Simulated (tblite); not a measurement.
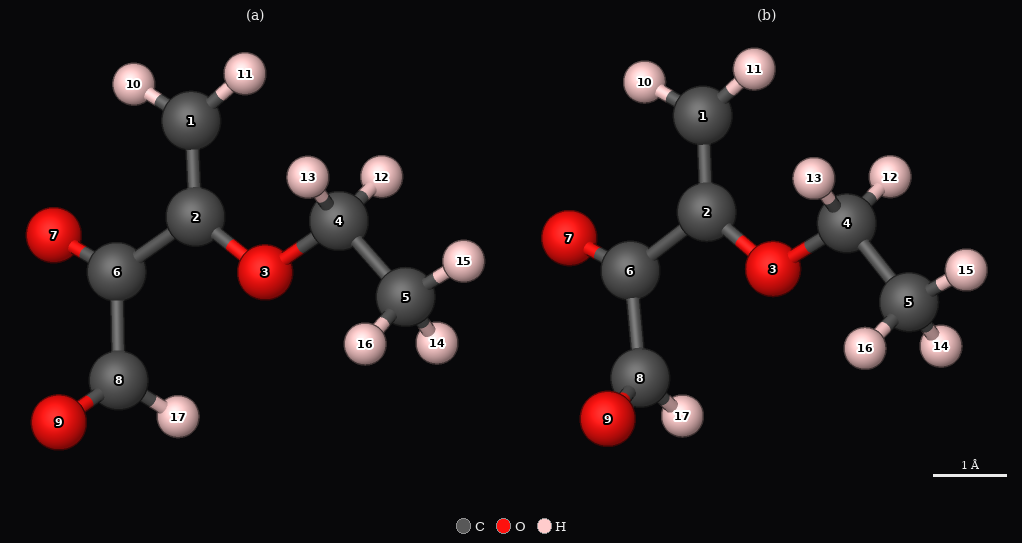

The structure of C6H8O3 before (left) and after (right) a relaxation, at one scale.

A ball-and-stick model, seen at a tilt.

These are results of tblite 0.8.0, GFN2-xTB geometry optimisation, gas phase, not measurements. 

**Summarise the run.**

After 86 geometry steps the energy has fallen by 0.199 eV. The atom that moves furthest after the best rigid fit is O9 (0.65 Å). Largest moves by element: O 0.65 Å, C 0.20 Å, H 0.18 Å. Among the contacts that change: C8–O9 1.228 → 1.194 Å, C2–O3 1.380 → 1.354 Å, C6–O7 1.230 → 1.205 Å, O3–C4 1.440 → 1.419 Å. Among the angles between lasting bonds that change: C6–C8–O9 121.3° → 126.2°, O7–C6–C8 119.1° → 123.4°, O3–C2–C6 115.6° → 111.5°. Groups turn about C6–C8 by about 25°.

Run time: the GFN2-xTB geometry optimisation behind this (17 atoms in its input) took 0.46 s on one thread of Arm Neoverse V2, with a peak memory of 0.18 GiB. The host was shared with other jobs.
